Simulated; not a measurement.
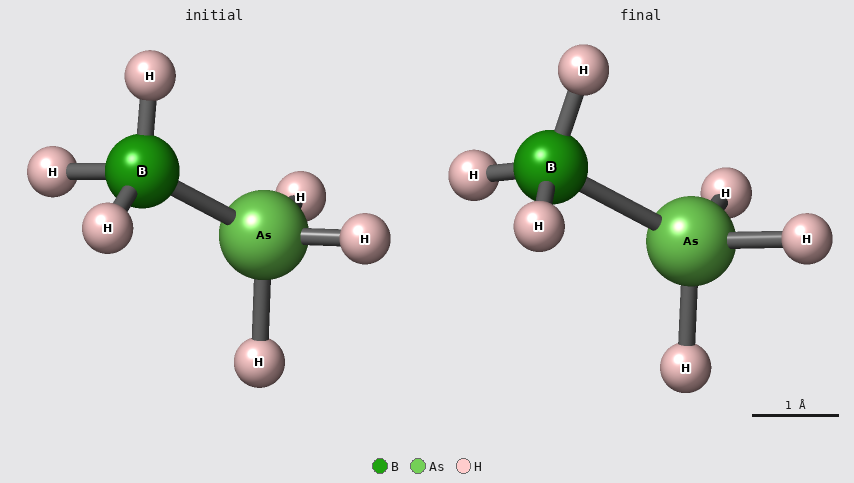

The structure of BAsH6 before (left) and after (right) a relaxation, at one scale.

A ball-and-stick model, seen from a free direction.

The calculation used RKS RPBE/def2-SVP.

Input file:
```yaml
crystal:
  periodic: [false, false, false]
  atoms:
    - {symbol: B, position_ang: [-0.670017, 0.300136, -0.796776]}
    - {symbol: As, position_ang: [0.386655, -0.056688, 0.730537]}
    - {symbol: H, position_ang: [-1.679294, -0.241833, -0.815264]}
    - {symbol: H, position_ang: [-0.028683, -0.332716, -1.810771]}
    - {symbol: H, position_ang: [-0.503503, 1.342649, -1.176917]}
    - {symbol: H, position_ang: [0.046743, 0.508048, 1.864167]}
    - {symbol: H, position_ang: [0.468950, -1.499148, 1.277528]}
    - {symbol: H, position_ang: [1.989198, 0.132377, 0.810655]}
basis:
  gaussian: {orbitals: def2-SVP}
hamiltonian: {xc: {name: RPBE}}
accuracy: high
relax: {f_tol: 0.001, max_steps: 3}
output: {forces: true}
```

Command:
```bash
dft run in.yaml --threads 4 --pin off --events-out ev --progress --plain --max-ram 10444MiB
```

Summarise the run.

Answer. The relaxation stopped without meeting its thresholds, so the last structure isn't shown to be converged. The input was poor on purpose: steps. Over 2 geometry steps the energy falls by 140.5 kJ/mol. The largest force component goes from 5.6 to 0.44 eV/Å. The atom that moves furthest after the best rigid fit is B1 (0.24 Å). Largest moves by element: B 0.24 Å, H 0.18 Å, As 0.11 Å. Among the contacts that change: B1–As2 1.891 → 2.108 Å, As2–H6 1.311 → 1.524 Å, B1–H4 1.356 → 1.220 Å, B1–H5 1.122 → 1.221 Å. Among the angles between lasting bonds that change: H4–B1–H5 96.3° → 115.0°, H3–B1–H4 100.6° → 114.8°, As2–B1–H3 114.6° → 103.6°.

Time and hardware: the run behind this (8 atoms in its input) lasted 5.5 s of wall time on 4 threads of Arm Neoverse V1. The host was shared, so the time is rough. The program was a development build.
